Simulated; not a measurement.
# Counting the atoms in a cell of CdBr₂

CdBr₂, tetragonal, space group P4₂/mnm (No. 136); a = 6.827 Å and c = 4.083 Å. This is the relaxed structure, by PBE.

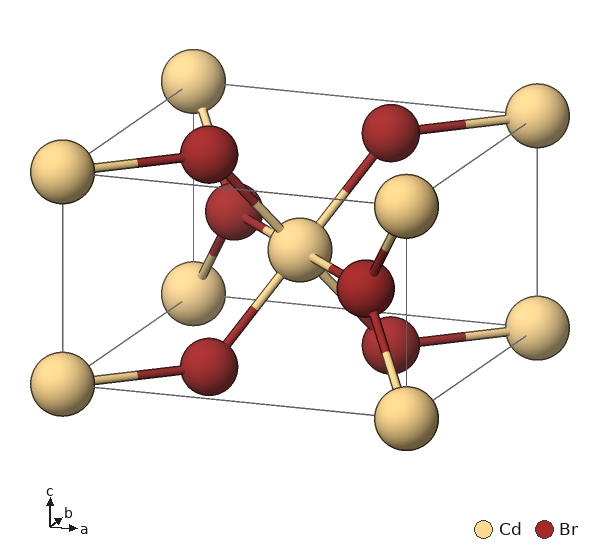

The picture shows more atoms than one cell owns: a corner is shared by eight cells, an edge by four and a face by two. That gives:

| element | place | drawn | share of each | atoms |
| --- | --- | --- | --- | --- |
| Cd | at a corner | 8 | 1/8 | 1 |
| Cd | inside | 1 | 1 | 1 |
| Br | on a face | 4 | 1/2 | 2 |
| Br | inside | 2 | 1 | 2 |

So the cell holds 2 Cd and 4 Br, which is two formula units of CdBr₂.

Its volume is 190.31 Å³ and the atoms in it weigh 544.44 u, so the density is 544.44 × 1.6605 / 190.31 = 4.75 g/cm³.

This arrangement was built for the calculation; it isn't taken from a measured crystal.

Run time: 9.7 s on 8 threads of Arm Neoverse V2, shared host (cell relaxation, PBE, CdBr2, 6 atoms, k-mesh 4×4×6, cutoff 420 eV).
